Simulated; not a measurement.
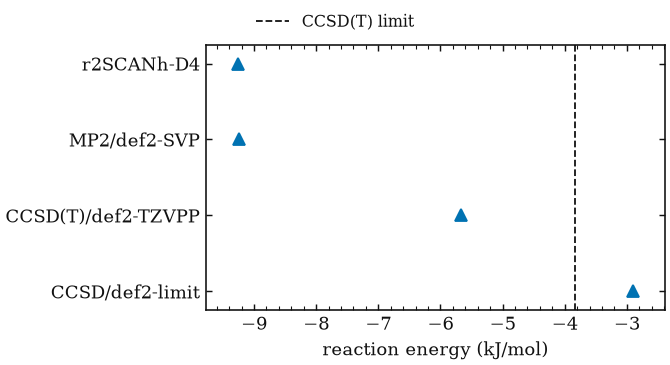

Electronic reaction energy of CH₆SeSi ([SiH3]C[SeH]) + C₂H₄O (C1CO1) → C₂H₄OSe ([SeH]C1CO1) + CH₆Si (C[SiH3]) (SMILES in brackets) at several levels (functionals in def2-TZVPP unless a basis is named), isolated molecules at PBE0-D4 triple-zeta geometries, minima by their frequencies, no zero-point or thermal terms. The line is frozen-core CCSD(T) at the basis limit (MP2 extrapolated from triple and quadruple zeta, plus CCSD(T) less MP2 in a smaller set). The distance of MP2/def2-SVP and CCSD(T)/def2-TZVPP to the limit includes basis error.

What do zero-point energy and temperature add?

Answer. Zero-point change −3.4 kJ/mol; at 298.15 K and 1 bar the CCSD(T) limit plus thermal terms gives an enthalpy of reaction of −6.6 and a free energy of −6.2 kJ/mol (harmonic PBE0-D4 modes, ideal gas).

Give the values.

Answer.
```csv
level,kJ/mol,less CCSD(T) limit
r2SCANh-D4,−9.3,−5.4
MP2/def2-SVP,−9.2,−5.4
CCSD(T)/def2-TZVPP,−5.7,−1.8
CCSD/def2-limit,−2.9,0.9
CCSD(T) limit,−3.8,0.0
```

Note: no scalar relativity up to krypton; outer-core shells are correlated without core-valence functions, which makes the correlated values less sure.
